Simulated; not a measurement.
# Sn4Se3S: further runs on a relaxed guess

The task, for Sn4Se3S: get its elastic tensor and locate the band edges and the effective masses.

Method: DFT PBE, scalar-relativistic, plane waves, PAW.

1 further run of the same task is left out (set aside as unsound or not needed). Runs told in other sessions of the task aren't counted.

## (1) The starting structure

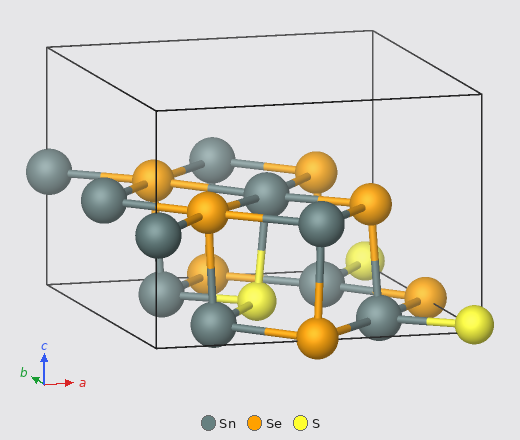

Start, viewed slightly off an axis; tin teal, selenium orange, sulfur yellow. The cell drawn here is the conventional one.

Cell or atoms stand a little off a more symmetric structure (R3m at a tolerance of 0.3 Å), so results at this geometry aren't those of that ideal crystal.

Coordinates:

```
CELL_PARAMETERS angstrom
4.32312 -4.24814 -0.00149
4.32312 4.24814 -0.00149
-0.09627 0.00000 6.08680
ATOMIC_POSITIONS crystal
Sn 0.50794 0.50794 0.48811
Sn 0.00281 0.52640 0.01134
Sn 0.00685 0.00685 0.47499
Sn 0.52640 0.00281 0.01134
Se 0.49212 0.99344 0.48760
Se 0.49502 0.49502 0.00831
Se 0.99344 0.49212 0.48760
S 0.97700 0.97700 0.03134
```

It is the end of an earlier relaxation with the same method, from a generated guess; it needn't be the stable form of this composition. At a tolerance of 0.02 Å it has space group Cm (No. 8); it has 27.95 Å³/atom, an uncorrected energy of -0.43 eV/atom over the elements and, on its mesh, gap 0.43 eV.

## (2) Strained cells: the elastic tensor

File input.yaml:

```yaml
crystal:
  lattice:
    - [4.3230078074, -4.2481574901, -0.0023542829]
    - [4.3230078074, 4.2481574901, -0.0023542829]
    - [-0.0974886068, 0.0, 6.0874867889]
  atoms:
    - { symbol: Sn, position: [0.5077712916, 0.5077712916, 0.4874742481] }
    - { symbol: Sn, position: [0.0028321585, 0.5263925761, 0.0114473778] }
    - { symbol: Sn, position: [0.0069349374, 0.0069349374, 0.4751866911] }
    - { symbol: Sn, position: [0.5263925761, 0.0028321585, 0.0114473778] }
    - { symbol: Se, position: [0.4921433883, 0.9936267278, 0.4874543117] }
    - { symbol: Se, position: [0.4949943475, 0.4949943475, 0.0087115273] }
    - { symbol: Se, position: [0.9936267278, 0.4921433883, 0.4874543117] }
    - { symbol: S, position: [0.976888873, 0.976888873, 0.0314558257] }
basis:
  ecutwfc: 420
kpoints:
  mp_grid: { grid: [6, 6, 6] }
hamiltonian:
  xc: pbe
scf:
  occupations: { method: fixed }
output:
  forces: true
  stress: true
  eigenvalues: true
  polarization: {}
elastic:
  mode: relaxed_ion
  stencil: two_point
```

Started as:

```bash
$ dft run input.yaml --threads 4 --pin off --max-ram 8192MiB --backend cpu --events-out ev --progress --plain --runs-dir out
```

What it wrote:

```text
Warning: RAYON_NUM_THREADS=4 ignored (pool sized by the plan → 4); use --threads N
Engine: dft, x86_64-unknown-linux-gnu
Pseudopotentials: kind: paw
Pseudopotential: Sn, paw, valence charge 14, recommended cutoff 420 eV (normal), Sn.paw
Pseudopotential: Se, paw, valence charge 16, recommended cutoff 420 eV (normal), Se.paw
Pseudopotential: S, paw, valence charge 6, recommended cutoff 420 eV (normal), S.paw
Functional definition: PBE
  parameter kappa = 0.804
  parameter beta = 0.06672455060314922
  exchange = pbe_x(kappa = kappa, mu = beta*pi^2/3)
  correlation = pbe_c(beta = beta)
Crystal: 8 atoms, lattice volume = 223.589 Å³
Basis set: ecut = 420 eV, 4389 PW (Γ), exchange–correlation on 90×90×90 points (8 copies of the dense FFT grid, shifted against one another)
Bands: 66, of which v1, the nominal top of the filled ones, is band 55 counted from 1 (54 counted from 0)
Symmetry: 2 space group operations
Space group: Cm (ITA 8), of the structure as read, at distance tolerance 6.1e-5 Å
k-points: 68 of 216 (time reversal used)
Non-local potential: Sn, projectors of the file, l = 0: 2, l = 1: 2, l = 2: 2, l = 3: 2
Non-local potential: Se, projectors of the file, l = 0: 2, l = 1: 2, l = 2: 3, l = 3: 1
Non-local potential: S, projectors of the file, l = 0: 2, l = 1: 2, l = 2: 2
PAW form: soft (Blöchl's): semilocal exchange-correlation on the pseudo side does not see the compensation charge
PAW one-centre angular grid: Sn, 590 points (default); XC on 64 Gauss nodes
PAW one-centre angular grid: Se, 590 points (default); XC on 64 Gauss nodes
PAW one-centre angular grid: S, 110 points (default); XC on 64 Gauss nodes
Initial density: superposition of atomic densities (neutral atoms: chi_scale 0, normalization atom), corrected by the library's trained network
Initial wavefunctions: pseudopotential atomic-orbital guess
Functional: x = pbe(κ = 0.804, μ = 0.2195149727645171), c = pbe(β = 0.06672455060314922)
SCF iter   1: F=—  HF=-41409.562465 eV  |F-HF|=—  |Δ(HF+E_count)|=         —  Δρ=1.09e-3  dr2=5.03e-3  ethr=1.77e-3  ⟨swp⟩=5.0  Hψ=14232  notcnv=0  defer=536
preconditioner: auto → Resta (q_TF=auto, 2.424 Å⁻¹)  ε∞=2.8  [insulator: Δε(μ)=0.425 eV  Ē_g=16.416 eV  n_scr=56 (ndim 8)  ℏωp=22.2 eV  f_vac=0.020  ε∞_Penn≈2.8]
SCF iter   2: F=—  HF=-41409.559359 eV  |F-HF|=—  |Δ(HF+E_count)|=   3.11e-3  Δρ=6.59e-4  dr2=1.03e-3  ethr=4.57e-6  ⟨swp⟩=2.2  Hψ=9061  notcnv=0  defer=611
SCF iter   3: F=—  HF=-41409.559450 eV  |F-HF|=—  |Δ(HF+E_count)|=   9.08e-5  Δρ=2.85e-4  dr2=2.34e-4  ethr=9.35e-7  ⟨swp⟩=3.0  Hψ=7987  notcnv=0  defer=612
SCF iter   4: F=—  HF=-41409.559555 eV  |F-HF|=—  |Δ(HF+E_count)|=   1.04e-4  Δρ=7.16e-5  dr2=1.54e-5  ethr=2.12e-7  ⟨swp⟩=2.0  Hψ=5414  notcnv=0  defer=473
SCF iter   5: F=—  HF=-41409.559595 eV  |F-HF|=—  |Δ(HF+E_count)|=   4.07e-5  Δρ=2.42e-5  dr2=2.30e-6  ethr=1.40e-8  ⟨swp⟩=2.0  Hψ=6842  notcnv=0  defer=380
SCF iter   6: F=—  HF=-41409.559570 eV  |F-HF|=—  |Δ(HF+E_count)|=   2.49e-5  Δρ=9.06e-6  dr2=2.17e-7  ethr=2.09e-9  ⟨swp⟩=2.0  Hψ=7862  notcnv=0  defer=373
SCF iter   7: F=—  HF=-41409.559571 eV  |F-HF|=—  |Δ(HF+E_count)|=   4.47e-7  Δρ=2.99e-6  dr2=2.98e-8  ethr=1.97e-10  ⟨swp⟩=2.0  Hψ=7862  notcnv=0  defer=373
SCF iter   8: F=—  HF=-41409.559571 eV  |F-HF|=—  |Δ(HF+E_count)|=   2.40e-8  Δρ=9.48e-7  dr2=1.95e-9  ethr=2.71e-11  ⟨swp⟩=2.0  Hψ=7816  notcnv=0  defer=373
SCF iter   9: F=—  HF=-41409.559571 eV  |F-HF|=—  |Δ(HF+E_count)|=   4.06e-9  Δρ=2.62e-7  dr2=1.55e-10  ethr=1.77e-12  ⟨swp⟩=2.0  Hψ=7862  notcnv=0  defer=373
SCF iter  10: F=—  HF=-41409.559571 eV  |F-HF|=—  |Δ(HF+E_count)|=  1.89e-10  Δρ=7.61e-8  dr2=1.64e-11  ethr=1.41e-13 (applied; sched 1.00e-12)  ⟨swp⟩=2.0  Hψ=7862  notcnv=0  defer=373
SCF iter  11: F=—  HF=-41409.559571 eV  |F-HF|=—  |Δ(HF+E_count)|=  2.91e-11  Δρ=2.91e-8  dr2=3.28e-12  ethr=1.49e-14 (applied; sched 1.00e-12)  ⟨swp⟩=2.0  Hψ=7182  notcnv=0  defer=373
SCF iter  12: F=—  HF=-41409.559571 eV  |F-HF|=—  |Δ(HF+E_count)|=    0.00e0  Δρ=1.03e-8  dr2=2.98e-13  ethr=2.98e-15 (applied; sched 1.00e-12)  ⟨swp⟩=2.0  Hψ=7862  notcnv=0  defer=373
SCF iter  13: F=-41409.559571 eV  HF=-41409.559571 eV  |F-HF|=7.28e-12  |Δ(HF+E_count)|=    0.00e0  Δρ=4.06e-9  dr2=5.41e-14  ethr=1.00e-12  ⟨swp⟩=11.5  Hψ=24148  notcnv=0
SCF 1 converged in 13 iterations: F = -41409.559571 eV  dr2 = 5.41e-14
relax step   1: F+E_penalty+E_count = -41409.55957078 eV  Δ(F+E_penalty+E_count) = +0.000e0 eV  max|allowed force component| = 7.558e-4 eV/Å  Δτ_max = 0.0000 Å  (13 SCF iters, accepted)
[... from here on, the SCF cycles and remarks between the steps are left out, and one step in 5 is shown ...]
relax step   2: F+E_penalty+E_count = -41409.55957092 eV  Δ(F+E_penalty+E_count) = -1.350e-7 eV  max|allowed force component| = 3.975e-4 eV/Å  Δτ_max = 0.0003 Å  (11 SCF iters, accepted)
relax step   5: F+E_penalty+E_count = -41409.55957103 eV  Δ(F+E_penalty+E_count) = -9.313e-9 eV  max|allowed force component| = 8.009e-6 eV/Å  Δτ_max = 0.0001 Å  (7 SCF iters, accepted)
relax step   5: F+E_penalty+E_count = -41409.55943639 eV  Δ(F+E_penalty+E_count) = -1.181e-6 eV  max|allowed force component| = 9.834e-4 eV/Å  Δτ_max = 0.0021 Å  (10 SCF iters, accepted)
relax step   3: F+E_penalty+E_count = -41409.55943299 eV  Δ(F+E_penalty+E_count) = -3.278e-5 eV  max|allowed force component| = 2.525e-3 eV/Å  Δτ_max = 0.0025 Å  (10 SCF iters, accepted)
relax step   8: F+E_penalty+E_count = -41409.55944578 eV  Δ(F+E_penalty+E_count) = -2.379e-9 eV  max|allowed force component| = 6.463e-6 eV/Å  Δτ_max = 0.0000 Å  (7 SCF iters, accepted)
relax step   5: F+E_penalty+E_count = -41409.55937053 eV  Δ(F+E_penalty+E_count) = -1.812e-7 eV  max|allowed force component| = 6.141e-4 eV/Å  Δτ_max = 0.0006 Å  (8 SCF iters, accepted)
relax step   4: F+E_penalty+E_count = -41409.55938548 eV  Δ(F+E_penalty+E_count) = -3.952e-6 eV  max|allowed force component| = 7.868e-4 eV/Å  Δτ_max = 0.0016 Å  (10 SCF iters, accepted)
relax step   3: F+E_penalty+E_count = -41409.55943370 eV  Δ(F+E_penalty+E_count) = -9.648e-5 eV  max|allowed force component| = 1.834e-3 eV/Å  Δτ_max = 0.0055 Å  (11 SCF iters, accepted)
relax step   1: F+E_penalty+E_count = -41409.55925549 eV  Δ(F+E_penalty+E_count) = +0.000e0 eV  max|allowed force component| = 1.395e-2 eV/Å  Δτ_max = 0.0000 Å  (13 SCF iters, accepted)
relax step   6: F+E_penalty+E_count = -41409.55946010 eV  Δ(F+E_penalty+E_count) = -8.027e-8 eV  max|allowed force component| = 5.537e-5 eV/Å  Δτ_max = 0.0003 Å  (8 SCF iters, accepted)
relax step   4: F+E_penalty+E_count = -41409.55954807 eV  Δ(F+E_penalty+E_count) = -1.051e-6 eV  max|allowed force component| = 6.662e-4 eV/Å  Δτ_max = 0.0003 Å  (8 SCF iters, accepted)
relax step   2: F+E_penalty+E_count = -41409.55953770 eV  Δ(F+E_penalty+E_count) = -7.853e-6 eV  max|allowed force component| = 2.713e-3 eV/Å  Δτ_max = 0.0035 Å  (10 SCF iters, accepted)
relax step   7: F+E_penalty+E_count = -41409.55954942 eV  Δ(F+E_penalty+E_count) = -9.008e-9 eV  max|allowed force component| = 3.599e-5 eV/Å  Δτ_max = 0.0001 Å  (7 SCF iters, accepted)
relax step   5: F+E_penalty+E_count = -41409.55955306 eV  Δ(F+E_penalty+E_count) = -1.679e-6 eV  max|allowed force component| = 1.935e-4 eV/Å  Δτ_max = 0.0009 Å  (9 SCF iters, accepted)
relax step   3: F+E_penalty+E_count = -41409.55954343 eV  Δ(F+E_penalty+E_count) = -1.116e-5 eV  max|allowed force component| = 9.019e-4 eV/Å  Δτ_max = 0.0017 Å  (10 SCF iters, accepted)
relax step   2: F+E_penalty+E_count = -41409.55943928 eV  Δ(F+E_penalty+E_count) = -1.270e-5 eV  max|allowed force component| = 4.037e-3 eV/Å  Δτ_max = 0.0008 Å  (9 SCF iters, accepted)
relax step   7: F+E_penalty+E_count = -41409.55948525 eV  Δ(F+E_penalty+E_count) = -1.774e-5 eV  max|allowed force component| = 1.041e-3 eV/Å  Δτ_max = 0.0059 Å  (11 SCF iters, accepted)
relax step   1: F+E_penalty+E_count = -41409.55942658 eV  Δ(F+E_penalty+E_count) = +0.000e0 eV  max|allowed force component| = 6.606e-3 eV/Å  Δτ_max = 0.0000 Å  (12 SCF iters, accepted)
relax step   6: F+E_penalty+E_count = -41409.55933684 eV  Δ(F+E_penalty+E_count) = +1.307e-4 eV  max|allowed force component| = 2.179e-2 eV/Å  Δτ_max = 0.0144 Å  (11 SCF iters, rejected (line search))
relax step  11: F+E_penalty+E_count = -41409.55948843 eV  Δ(F+E_penalty+E_count) = -4.199e-8 eV  max|allowed force component| = 1.615e-5 eV/Å  Δτ_max = 0.0002 Å  (8 SCF iters, accepted)
[... 10 lines left out ...]
SCF 108 converged in 9 iterations: F = -41409.559488 eV  dr2 = 8.36e-14
NSCF: frozen V_eff on 113 k-points
NSCF: frozen V_eff on 90 k-points
NSCF: frozen V_eff on 65 k-points
NSCF: frozen V_eff on 26 k-points
NSCF: frozen V_eff on 7 k-points
NSCF: frozen V_eff on 4 k-points
NSCF: frozen V_eff on 2 k-points
NSCF: frozen V_eff on 70 k-points
NSCF: frozen V_eff on 47 k-points
NSCF: frozen V_eff on 40 k-points
NSCF: frozen V_eff on 13 k-points
NSCF: frozen V_eff on 4 k-points
NSCF: frozen V_eff on 3 k-points
NSCF: frozen V_eff on 1 k-points
SCF converged after 10 iterations
Free energy (F): -41409.559571 eV
Harris-Foulkes:  -41409.559571 eV  (|F-HF|=1.46e-11)
Internal energy: -41409.559571 eV  (E = F + TS)
E sigma→0 (E₀):  -41409.559571 eV
Fermi energy:    8.275703 eV
--- Per-component energies (eV) ---
  E_band       = -1602.416884
  E_kinetic    = 1198.736596
  E_local      = -11764.513682  (includes V_loc(G=0)·N_el)
  E_nonlocal   = -1890.186891
  E_hartree    = 6182.756319
  E_xc         = -1942.059037
  E_vxc        = -766.861389  (∫ρ·V_xc dr)
  E_paw        = -22864.522989  (= ΣΔE_a)
  E_vpaw       = -745.102402  (= ΣTr[D̂ρ^β])
  E_aug_tail   = -0.001754  (compensation charges beyond the density's cutoff)
  E_ewald      = -10329.768133
  E_smearing   = -0.000000  (= −TS)
  E_closure    = 0.000000  (closes the sum)
  Σ components = -41409.559571   (vs F -41409.559571, Δ=0.00e0)
--- Forces (eV/Å), atoms counted from 1 ---
  atom   1  Sn    -0.00000339     0.00000000     0.00000040
  atom   2  Sn     0.00000004     0.00000800    -0.00000041
  atom   3  Sn    -0.00000190     0.00000000    -0.00000363
  atom   4  Sn     0.00000004    -0.00000800    -0.00000041
  atom   5  Se     0.00000446     0.00000333     0.00000299
  atom   6  Se     0.00000272     0.00000000    -0.00000504
  atom   7  Se     0.00000446    -0.00000333     0.00000299
  atom   8  S     -0.00000626     0.00000000     0.00000341
  max |Σ_I F_I| component: 2.78e-7 eV/Å
--- Stress (GPa, compression-positive) ---
        0.001942       0.000000      -0.001197
        0.000000       0.003718       0.000000
       -0.001197       0.000000       0.003115
  P = ⅓ Tr σ = 0.0029 GPa (0.029 kbar)
--- Band table (eV; the first three rows and the last of 68) ---
[... 4 lines left out ...]
--- Elastic constants: 6 strain directions × 2 members + reference (group order 2) ---
  dense FFT box of the reference and of every strained cell: 45×45×45
  strains applied: 11, 22, 33, 23, 13, 12; error gains: componentwise 1.00 (the most a stress slope's error grows in a printed constant), spectral 1.00 (1 for all six strains in a standard setting)
  reference relaxed by the batch: 5 steps; max|allowed force component| 7.56e-4 eV/Å at the deck's positions, 8.01e-6 at the last accepted step, 8.00e-6 by the solve of record
  largest displacement 3.4e-4 Å; the constants are those of the deck's cell at these positions:
  atoms:
    - { symbol: Sn, position: [0.5077633494051009, 0.5077633494051009, 0.48747916174924005] }
    - { symbol: Sn, position: [0.0028328074091864743, 0.5263772190172648, 0.011462522470215999] }
    - { symbol: Sn, position: [0.006925407347435353, 0.006925407347435353, 0.47517506479027033] }
    - { symbol: Sn, position: [0.5263772190172648, 0.0028328074091864743, 0.011462522470215999] }
    - { symbol: Se, position: [0.492156442224764, 0.993634497183857, 0.48742510259745264] }
    - { symbol: Se, position: [0.4949880877905888, 0.4949880877905888, 0.008695541226605532] }
    - { symbol: Se, position: [0.993634497183857, 0.492156442224764, 0.48742510259745264] }
    - { symbol: S, position: [0.976906489821802, 0.976906489821802, 0.03150665329854656] }
  C = ∂σ_k/∂η_j (tension-positive GPa; Voigt order 11 22 33 23 13 12):
        46.691     32.263     -6.311      0.000     -0.945      0.000
        32.269     68.549     -4.271      0.000     -0.626      0.000
        -6.313     -4.293     43.701      0.000      0.804      0.000
         0.000      0.000      0.000      7.622      0.000     -0.597
        -0.941     -0.629      0.794      0.000      8.183      0.000
         0.000      0.000      0.000     -0.552      0.000     29.954
  reference stress σ⁰ (GPa):     -0.002     -0.004     -0.003     -0.000      0.001     -0.000
  C* (energy form; C + prestress term) asymmetry max|C*_kj − C*_jk| = 4.479e-2 GPa — a small one proves nothing (zero by symmetry where the batch's group is 432, −43m or m−3m); a large one is finite-difference/SCF noise where every solve meets its electron count
  moduli (Voigt/Reuss/Hill, GPa): K = 22.48/18.68/20.58   G = 18.30/12.31/15.31   E = 36.80   ν = 0.202
  mechanically stable: yes (min eigenvalue of sym C = 7.61 GPa)
  e, the proper piezoelectric tensor (elastic.mode: relaxed_ion; C/m²; rows x y z; Voigt order 11 22 33 23 13 12):
       5.33236    1.01459    1.44599    0.00000    0.32155    0.00000
       0.00000    0.00000    0.00000    0.31748    0.00000   10.19658
       0.17806    0.33928    1.37269    0.00000    0.94231    0.00000
  ±, each entry's uncertainty from the finite density of the strings (C/m²), an estimate: the size of the correction for it that the entry includes:
       0.00159    0.00156    0.04132    0.00000    0.00273    0.00000
       0.00000    0.00000    0.00000    0.00249    0.00000    0.09663
       0.00097    0.00024    0.00707    0.00000    0.00970    0.00000
  the group's symmetry takes up to 4.1e-8 C/m² out of the measured responses: error of the strings' finite density and of the mesh across them, as far as it breaks the symmetry (raise kpoints.mp_grid and any string_points); the largest step of a string from the reference is 0.146 rad
  strain η (Voigt 11):  stress-route row diagonal C_11 = 46.69 GPa, energy-path curvature d²(F+E_count+ΔE)/dδ²/Ω₀ = 46.66 GPa
         δ    σ_11 (GPa)             F (eV)   n_scf  n_hpsi   n_pw
    -2.000e-3      -0.0973      -41409.5594379      10   76736   4396   relax 7 steps, max|allowed force component| 3.98e-5 eV/Å
     2.000e-3       0.0894      -41409.5594458      10   69572   4408   relax 8 steps, max|allowed force component| 6.46e-6 eV/Å
  strain η (Voigt 22):  stress-route row diagonal C_22 = 68.55 GPa, energy-path curvature d²(F+E_count+ΔE)/dδ²/Ω₀ = 68.55 GPa
         δ    σ_22 (GPa)             F (eV)   n_scf  n_hpsi   n_pw
    -2.000e-3      -0.1418      -41409.5593707      10   78223   4392   relax 6 steps, max|allowed force component| 2.32e-5 eV/Å
     2.000e-3       0.1324      -41409.5593858      10   76538   4408   relax 6 steps, max|allowed force component| 3.07e-5 eV/Å
  strain η (Voigt 33):  stress-route row diagonal C_33 = 43.70 GPa, energy-path curvature d²(F+E_count+ΔE)/dδ²/Ω₀ = 43.65 GPa
         δ    σ_33 (GPa)             F (eV)   n_scf  n_hpsi   n_pw
    -2.000e-3      -0.0944      -41409.5594394      10   70374   4390   relax 7 steps, max|allowed force component| 8.51e-6 eV/Å
     2.000e-3       0.0804      -41409.5594601      10   77333   4406   relax 7 steps, max|allowed force component| 1.32e-5 eV/Å
  strain η (Voigt 23):  stress-route row diagonal C_44 = 7.62 GPa, energy-path curvature d²(F+E_count+ΔE)/dδ²/Ω₀ = 7.62 GPa
         δ    σ_23 (GPa)             F (eV)   n_scf  n_hpsi   n_pw
    -2.000e-3      -0.0152      -41409.5595494      10  128078   4400   relax 7 steps, max|allowed force component| 3.60e-5 eV/Å
     2.000e-3       0.0152      -41409.5595494      10  128090   4400   relax 7 steps, max|allowed force component| 3.60e-5 eV/Å
  strain η (Voigt 13):  stress-route row diagonal C_55 = 8.18 GPa, energy-path curvature d²(F+E_count+ΔE)/dδ²/Ω₀ = 8.20 GPa
         δ    σ_13 (GPa)             F (eV)   n_scf  n_hpsi   n_pw
    -2.000e-3      -0.0151      -41409.5595531      10   68809   4398   relax 7 steps, max|allowed force component| 1.83e-5 eV/Å
     2.000e-3       0.0176      -41409.5595451       9   63326   4406   relax 6 steps, max|allowed force component| 3.09e-5 eV/Å
  strain η (Voigt 12):  stress-route row diagonal C_66 = 29.95 GPa, energy-path curvature d²(F+E_count+ΔE)/dδ²/Ω₀ = 29.65 GPa
         δ    σ_12 (GPa)             F (eV)   n_scf  n_hpsi   n_pw
    -2.000e-3      -0.0599      -41409.5594884       9  107369   4404   relax 11 steps, max|allowed force component| 1.62e-5 eV/Å
     2.000e-3       0.0599      -41409.5594884       9  107377   4404   relax 11 steps, max|allowed force component| 1.62e-5 eV/Å
--- Formal polarisation (Berry phase): one branch of a lattice of values; only differences between neighbouring runs are physical ---
  axis  mesh            electronic          ionic      p = total  spread (rad)  least overlap  resolved gap  δp at fixed H ≤   (phases in cycles; p mod 2; gap in eV; gap and δp judge the states as solved, not the mesh's step, its correction or the SCF's stop)
  b1    6×6×6           0.24657081    52.16848634    52.41505715      0.168874         0.4687        0.4448           7.6e-5
  b2    6×6×6           0.24657081    52.16848634    52.41505715      0.168874         0.4687        0.4448           7.6e-5
  b3    6×6×6           0.18253807    29.72388166    29.90641973      0.221101         0.6025        0.4448           3.5e-5
  quantum along a1:   0.05421514 e/Å² =    86.862232 µC/cm²
  quantum along a2:   0.05421514 e/Å² =    86.862232 µC/cm²
  quantum along a3:   0.05445940 e/Å² =    87.253576 µC/cm²
  P = (  2.01380845,   0.00000000,   0.81313461) e/Å² = ( 3226.476837,     0.000000,  1302.785265) µC/cm²  (mod the quanta)
```

Wall time 30 min (4 threads of Intel Xeon 6975P-C (Granite Rapids), shared host); peak memory 1.9 GiB.

What follows for a polycrystal (Hill averages; density 5.524 g/cm³):

| quantity | value |
| --- | --- |
| bulk modulus B | 20.6 GPa |
| shear modulus G | 15.3 GPa |
| B/G | 1.34 |
| universal anisotropy index | 2.64 |
| sound speeds v_l, v_t | 2724, 1665 m/s |
| Debye temperature Θ | 180 K |

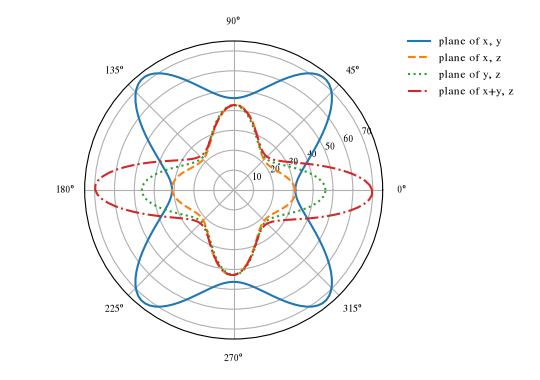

Young's modulus (GPa, as the radius) by direction in planes through the Cartesian axes; the angle runs from the first direction named to the second, and planes that repeat another are left out.

Proper relaxed-ion piezoelectric tensor e (C/m²; columns xx yy zz yz xz xy; signs follow the cell's orientation):

```
x    5.33  1.01  1.45  0.00  0.32  0.00
y    0.00  0.00  0.00  0.32  0.00 10.20
z    0.18  0.34  1.37  0.00  0.94  0.00
```

Strain coefficients d = e·C⁻¹ (pC/N):

```
x   161.9 -57.8  49.9   0.0  48.6   0.0
y     0.0   0.0   0.0  66.3   0.0 341.8
z     7.1   4.6  30.8   0.0 113.3   0.0
```

## (3) Seeking the band edges over the whole zone

File input.yaml:

```yaml
crystal:
  lattice:
    - [4.3231212684, -4.248143365, -0.0014883557]
    - [4.3231212684, 4.248143365, -0.0014883557]
    - [-0.0962721759, 0.0, 6.0867989955]
  atoms:
    - { symbol: Sn, position: [0.5079449564, 0.5079449564, 0.4881064205] }
    - { symbol: Sn, position: [0.0028087577, 0.5264029209, 0.0113386993] }
    - { symbol: Sn, position: [0.006852667, 0.006852667, 0.4749907538] }
    - { symbol: Sn, position: [0.5264029209, 0.0028087577, 0.0113386993] }
    - { symbol: Se, position: [0.4921183075, 0.993435302, 0.4876033304] }
    - { symbol: Se, position: [0.4950203181, 0.4950203181, 0.0083066725] }
    - { symbol: Se, position: [0.993435302, 0.4921183075, 0.4876033304] }
    - { symbol: S, position: [0.9770010706, 0.9770010706, 0.0313437651] }
basis:
  ecutwfc: 420
kpoints:
  mp_grid: { grid: [6, 6, 6] }
  band_path: { path: [VBM, CBM], npoints: 2 }
hamiltonian:
  xc: pbe
scf:
  occupations: { method: gaussian, width: 0.02 }
output:
  forces: false
  stress: false
  eigenvalues: true
checkpoint:
  read: start.run
  write: ck
  compress: false
  write_wavefunctions: false
  write_every: 100000
```

Started as:

```bash
$ dft run input.yaml --threads 4 --pin off --max-ram 8192MiB --backend cpu --events-out ev --progress --plain --runs-dir out
```

What it wrote, cut to the lines that bear on the results:

```text
[...]
SCF converged after 3 iterations
Free energy (F): -41409.559547 eV
[...]
E sigma→0 (E₀):  -41409.559547 eV
Fermi energy:    8.491201 eV
[...]
--- Band table (eV; the first three rows and the last of 68) ---
[...]
```

It took 48 s on 4 threads of Intel Xeon 6975P-C (Granite Rapids), shared host; peak memory 1.1 GiB.

start.run is the saved state of the run that this one goes on from.

(Part 1 of 2 ends here.)
